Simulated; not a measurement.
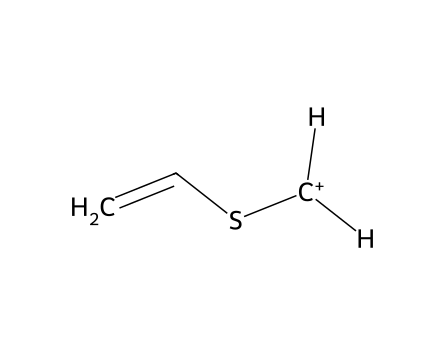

The drawing above gives the connectivity. Charge +1, singlet. Computed geometry: PBE0-D4/def2-TZVP optimisation. No frequency run is at hand to confirm it as a minimum.

Describe the 3D structure.

The species is C₃H₅S⁺. As SMILES it reads `C=CS[CH2+]`. It has no ring. Among its groups: alkene, thioether. The point group is Cs. All atoms lie on one plane. Coordination: 3 C trigonal planar; 1 S bent.

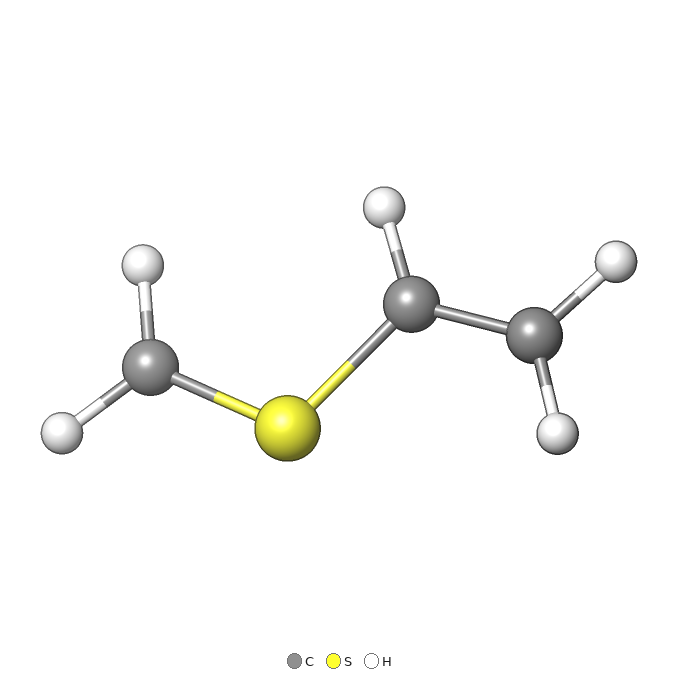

Timing: the PBE0-D4/def2-TZVP relaxation behind this (9 atoms in its input) took 26 s on 2 threads of Intel Xeon Platinum 8375C. The host was shared, so the time is rough. The program was a development build.
